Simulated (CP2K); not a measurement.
# C6H8N2 (phenylhydrazine), step by step, part 2 of 2

CP2K 2026.2. Earlier steps stand in the parts before.

## (3) A short trajectory at GFN1-xTB (LANGEVIN dynamics) (run 2)

The input, mol.inp:

```
&GLOBAL
 PROJECT mol
 RUN_TYPE MD
 PRINT_LEVEL LOW
 SEED 379
&END GLOBAL

&FORCE_EVAL
 METHOD Quickstep
 &DFT
  &QS
   METHOD XTB
   EPS_DEFAULT 1.0E-10
   &XTB
    GFN_TYPE 1
    CHECK_ATOMIC_CHARGES F
   &END XTB
  &END QS
  &POISSON
   PERIODIC NONE
   POISSON_SOLVER ANALYTIC
  &END POISSON
  &SCF
   SCF_GUESS ATOMIC
   EPS_SCF 1.0E-06
   MAX_SCF 150
   ADDED_MOS 4
   &DIAGONALIZATION
    ALGORITHM STANDARD
   &END DIAGONALIZATION
   &MIXING
    METHOD BROYDEN_MIXING
    ALPHA 0.4
    NBUFFER 8
   &END MIXING
   &SMEAR ON
    METHOD FERMI_DIRAC
    ELECTRONIC_TEMPERATURE [K] 300
   &END SMEAR
  &END SCF
  &PRINT
   &MOMENTS
    PERIODIC F
    REFERENCE COM
    MAX_MOMENT 1
   &END MOMENTS
   &MULLIKEN OFF
   &END MULLIKEN
   &HIRSHFELD OFF
   &END HIRSHFELD
  &END PRINT
 &END DFT
 &SUBSYS
  &CELL
   ABC 22.1 19 20.4
   PERIODIC NONE
  &END CELL
  &COORD
   UNIT bohr
   N     25.6854447    16.6251301    21.8818588
   N     23.2280864    15.4906293    21.6353138
   C     21.4920536    16.8665710    20.2031244
   C     22.2447127    18.3341418    18.1429903
   C     20.4473526    19.5916449    16.7089830
   C     17.8957933    19.3854814    17.2840852
   C     17.1422386    17.8936409    19.3107466
   C     18.9195940    16.6379500    20.7630162
   H     26.6960155    16.0231295    20.3612434
   H     25.4433273    18.5282677    21.7156177
   H     22.5801655    15.1165920    23.4065560
   H     24.2273131    18.4795184    17.6478027
   H     21.0478641    20.7366564    15.1179186
   H     16.5000454    20.3705409    16.1542633
   H     15.1514216    17.7133894    19.7650518
   H     18.3290300    15.4727903    22.3432316
  &END COORD
  &TOPOLOGY
   &CENTER_COORDINATES
   &END CENTER_COORDINATES
  &END TOPOLOGY
 &END SUBSYS
&END FORCE_EVAL

&MOTION
 &MD
  ENSEMBLE LANGEVIN
  STEPS 50
  TIMESTEP 1
  TEMPERATURE 800
  &LANGEVIN
   GAMMA 0.01
  &END LANGEVIN
 &END MD
 &PRINT
  &TRAJECTORY
   &EACH
    MD 1
   &END EACH
  &END TRAJECTORY
  &FORCES ON
   &EACH
    MD 1
   &END EACH
  &END FORCES
  &RESTART OFF
  &END RESTART
  &RESTART_HISTORY OFF
  &END RESTART_HISTORY
 &END PRINT
&END MOTION
```

Command:

```bash
$ OMP_NUM_THREADS=1 cp2k.psmp mol.inp > mol.out
```

Standard output, cut to the lines that bear on the results:

```text
CP2K| version string:                                       CP2K version 2026.2
[...]
 GLOBAL| Method name                                                        CP2K
[...]
 GLOBAL| Run type                                                             MD
[...]
                             - Atoms:                                         16
[...]
                             - Spherical basis functions:                     48
[...]
 Number of electrons:                                                         42
[...]
     1 NoMix/Diag. 0.40E+00    0.0     0.22468574       -23.3279588664 -2.33E+01
[...]
  *** SCF run converged in    50 steps ***
[...]
 ENERGY| Total FORCE_EVAL ( QS ) energy [hartree]            -23.358211462396895
[...]
 MD| Step number                                                               1
[...]
    28 Broy./Diag. 0.40E+00    0.0     0.00000057       -23.3250285315  3.86E-07
  *** SCF run converged in    28 steps ***
[...]
  Fermi energy:                                                -0.29133337674382
[...]
 TB_DIPOLE| Moment [Debye]          0.53105626       0.01000156       0.17749294
 TB_DIPOLE| Derivative [a.u.]       0.00013670      -0.00047016      -0.00043318
 ENERGY| Total FORCE_EVAL ( QS ) energy [hartree]            -23.325028393489269
[...]
 MD| Temperature [K]                             588.353636           496.069307
[...]
```

Wall time 5.4 s (1 thread of Arm Neoverse N1, shared host); peak memory 0.15 GiB.

Steps, from the record of the run:

```csv
step,potential energy change (eV),largest force (eV/Å),temperature (K)
0,0.0000,0.0102,800
3,0.4562,3.4121,525
6,0.9948,4.1143,273
9,1.2060,4.3353,179
12,0.9409,3.5783,340
15,0.6225,2.7731,519
18,0.4918,2.1219,607
21,0.7749,4.3093,472
24,0.8875,4.6491,391
27,0.6977,2.1797,518
30,0.7652,3.3072,511
33,0.6722,3.6964,550
36,0.6480,3.6686,619
39,0.8371,3.7552,598
42,0.9370,3.1764,487
45,0.8501,3.1171,592
48,0.7747,3.9663,641
50,0.9030,3.0359,588
```

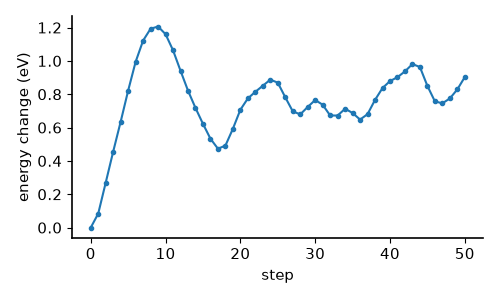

Energy along the run.

## (4) Summary of results

This closing draws on all 2 parts.

| quantity | value |
| --- | --- |
| run 1, GFN1-xTB: total energy at the end | -23.35821 Eh |
| run 1, GFN1-xTB: dipole moment (from atomic charges alone) | 0.66 D |
| run 1, GFN1-xTB: dispersion energy | -18.73 kJ/mol |
| run 2, GFN1-xTB: potential energy of the last frame | -23.32503 Eh |

**Reading.** The dipole (run 1, GFN1-xTB) comes from point charges on the atoms alone, without atomic dipoles, so it is partial. The optimisation (run 1, GFN1-xTB) took 25 steps and changed the energy by -0.088 eV. The run spans only 50 fs, so it is not equilibrated: the temperature averages 556 K over its second half, against 800 K at the start, as kinetic energy flows into the vibrations of a start near a minimum.
